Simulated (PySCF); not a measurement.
**C₇H₇NO: NMR shielding calculation**

System: C₇H₇NO.
Method: GIAO PBE0/pcSseg-1 NMR shielding, non-relativistic, gas phase (PySCF 2.14.0).

The geometry comes from this level: GFN2-xTB. Figures and captions count atoms from 1; the log counts them from 0 in places.

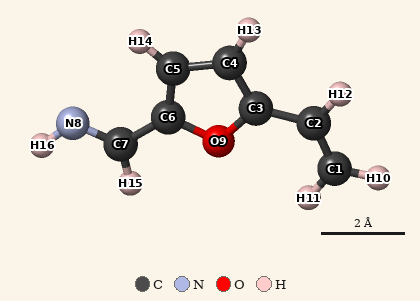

The input geometry (ball-and-stick view, seen at a tilt; atoms are numbered from 1 in the order of the input). Bond lengths as drawn: C–C 1.33 to 1.44 Å, C–H 1.07 to 1.10 Å, C–N 1.27 Å, C–O 1.35 Å and H–N 1.02 Å.

## Key numbers

| quantity | value |
| --- | --- |
| outcome | converged |
| total energy | −400.366257 hartree |
| HOMO | −6.18 eV |
| LUMO | −1.66 eV |
| dipole moment | 1.32 D |
| isotropic shielding, C | 25.1 to 66.8 ppm |
| isotropic shielding, N | −81.5 ppm |
| isotropic shielding, O | 45.2 ppm |
| isotropic shielding, H | 20.6 to 26.2 ppm |
| hardware | 1 CPU thread, shared host |
| wall time | 36 s |
| peak memory | 0.98 GiB |

## Input file
```
{"job": {"kind": "nmr", "xc": "PBE0", "basis": "pcSseg-1"}, "charge": 0, "multiplicity": 1}
C     -2.851546     0.731223    -0.930707
C     -2.310430    -0.346112    -0.367798
C     -0.914573    -0.475701    -0.038438
C     -0.240631    -1.532590     0.542543
C      1.101004    -1.143127     0.642592
C      1.173266     0.130178     0.117097
C      2.283151     1.028214    -0.042683
N      3.445253     0.695388     0.330352
O     -0.053377     0.527895    -0.293883
H     -3.901328     0.782144    -1.158690
H     -2.255013     1.592504    -1.178568
H     -2.912101    -1.209490    -0.120066
H     -0.670747    -2.463696     0.852070
H      1.925489    -1.696682     1.040524
H      2.012475     1.988593    -0.503090
H      4.161508     1.400201     0.174479
```

The first line tells a small driver script what to run in PySCF; the rest is the geometry in Å.

Launched with:
```bash
OMP_NUM_THREADS=1 python <driver script> task.json out
```

## Output
```
coarse grid: 14096 points
cycle   1  E = -400.2341946018  dE =  1.730e+00  |g| = 5.588e-01  |ddm| = 3.974e+00
cycle   2  E = -400.1655702646  dE =  6.862e-02  |g| = 8.094e-01  |ddm| = 1.631e+00
cycle   3  E = -400.2996911380  dE = -1.341e-01  |g| = 1.468e-01  |ddm| = 1.035e+00
cycle   4  E = -400.3045303047  dE = -4.839e-03  |g| = 4.686e-02  |ddm| = 1.656e-01
cycle   5  E = -400.3049621611  dE = -4.319e-04  |g| = 1.727e-02  |ddm| = 6.096e-02
cycle   6  E = -400.3050181737  dE = -5.601e-05  |g| = 3.938e-03  |ddm| = 1.738e-02
cycle   7  E = -400.3050205180  dE = -2.344e-06  |g| = 1.981e-03  |ddm| = 4.670e-03
final grid: 138264 points
cycle   8  E = -400.3662208171  dE = -1.983e-05  |g| = 1.355e-02  |ddm| = 3.901e-02
cycle   9  E = -400.3661478985  dE =  7.292e-05  |g| = 2.365e-02  |ddm| = 2.732e-02
cycle  10  E = -400.3662559098  dE = -1.080e-04  |g| = 2.456e-03  |ddm| = 1.879e-02
cycle  11  E = -400.3662574395  dE = -1.530e-06  |g| = 3.992e-04  |ddm| = 2.609e-03
cycle  12  E = -400.3662574680  dE = -2.853e-08  |g| = 1.579e-04  |ddm| = 4.147e-04
cycle  13  E = -400.3662574731  dE = -5.019e-09  |g| = 5.009e-05  |ddm| = 1.925e-04
cycle  14  E = -400.3662574736  dE = -4.935e-10  |g| = 1.686e-05  |ddm| = 6.419e-05
```

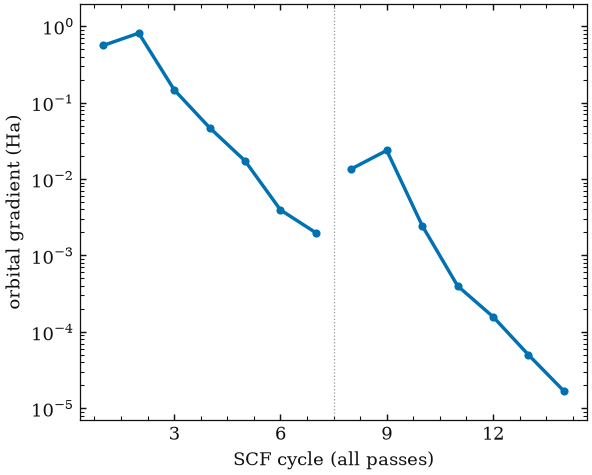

Convergence of the self-consistent field: orbital gradient against the SCF cycle. The dotted line marks the change from a coarse to the final integration grid. The first 7 cycles use a coarse grid, the final grid takes over at cycle 8, and the field converges after 14 cycles in all.

```
converged SCF energy = -400.3662574736

GIAO shielding tensors (ppm)
atom      isotropic    diamagn.    paramagn.     s11        s22        s33       span
  0 C       66.379     253.827    -187.448    -40.692     66.215    173.615    214.307
  1 C       54.278     253.779    -199.501    -61.375     69.516    154.694    216.069
  2 C       25.099     254.859    -229.760    -47.497     26.464     96.330    143.827
  3 C       66.823     255.228    -188.405     -9.727     55.489    154.707    164.434
  4 C       65.626     253.282    -187.656    -17.238     46.979    167.136    184.374
  5 C       26.017     254.274    -228.257    -43.130     31.243     89.938    133.068
  6 C       25.658     247.543    -221.885    -81.920     33.524    125.369    207.289
  7 N      -81.470     313.911    -395.380   -444.199    -49.309    249.098    693.297
  8 O       45.196     402.423    -357.227    -95.065    -22.101    252.753    347.818
  9 H       26.190      27.137      -0.947     24.251     25.184     29.135      4.884
 10 H       25.498      32.204      -6.706     23.153     23.381     29.960      6.807
 11 H       24.992      29.895      -4.902     22.566     24.004     28.407      5.840
 12 H       25.086      33.191      -8.105     22.832     25.493     26.935      4.103
 13 H       23.986      33.187      -9.201     21.417     24.669     25.873      4.456
 14 H       23.019      29.968      -6.949     19.928     22.532     26.599      6.671
 15 H       20.578      26.696      -6.118     11.794     24.578     25.360     13.566
```

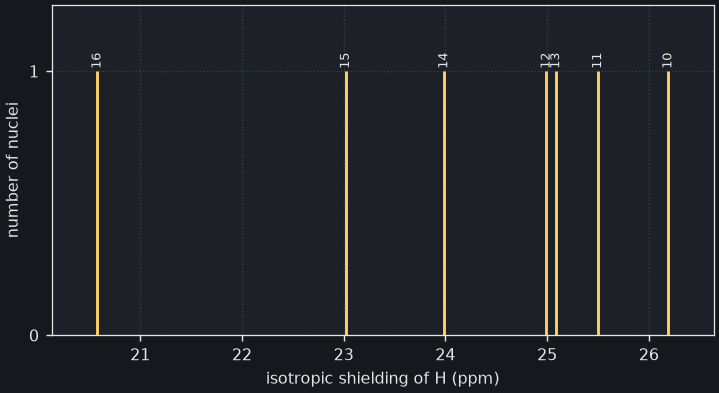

Isotropic shieldings of the hydrogen nuclei in this fixed geometry, labelled by atom number; shielding grows to the right, so chemical shift grows to the left. The least shielded is H16 (20.6 ppm), the most shielded H10 (26.2 ppm).

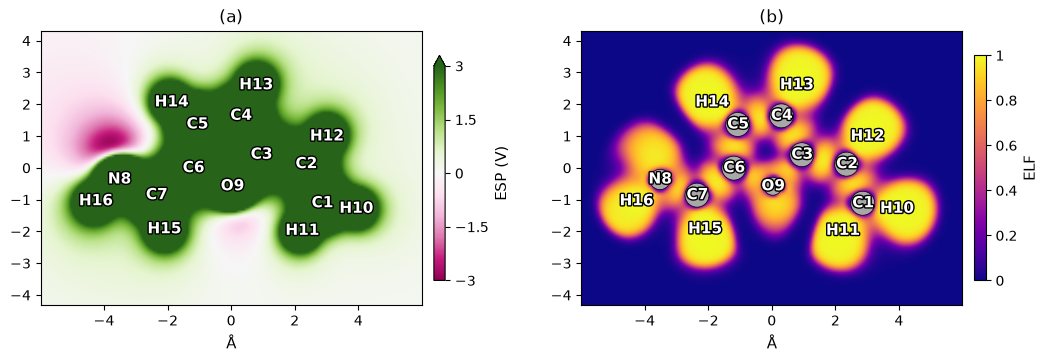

(a) electrostatic potential; (b) electron localisation function on the molecular plane. Grey discs, where drawn, cover atomic cores. The section cuts through C, N, O and H sites. C–N (1.27 Å): the ELF peaks at about 0.90 between the atoms (a double or triple bond). C–C (1.33 Å): the ELF peaks at about 0.95 between the atoms (a multiple bond by its length, whose ELF region spreads away from the axis). C–O (1.35 Å): the ELF peaks at about 0.90 between the atoms (a polar covalent bond). N–H (1.02 Å): the ELF climbs to about 1 towards the hydrogen, as it does in any bond to H; a covalent bond by its length.

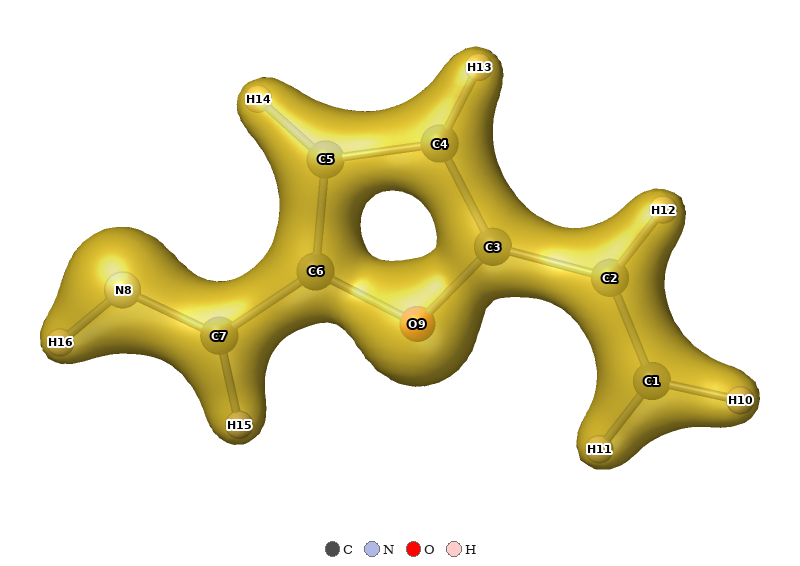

Isosurface of the electron density at 1 e/Å³ (yellow), seen at a tilt. At this value the surface is in one piece. On the grid the lowest density along these lines, outside the cores, is 2.7 e/Å³ (C–N, 1.27 Å), 2.3 e/Å³ (C–C, 1.33 Å), 2 e/Å³ (C–O, 1.35 Å) and 2.3 e/Å³ (N–H, 1.02 Å).

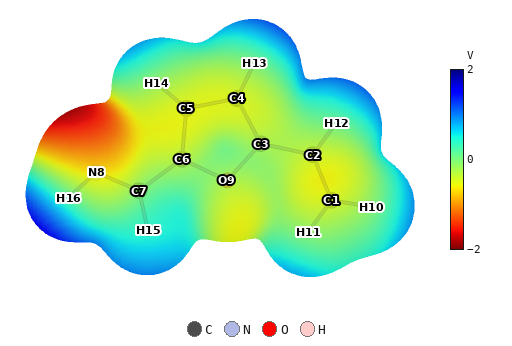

The electrostatic potential painted on the density surface at 0.002 e/bohr³, seen at a tilt; red is negative and blue positive. Its dipole moment is 1.32 D.

Hardware: one thread of Arm Neoverse V1. The machine was shared with other jobs.
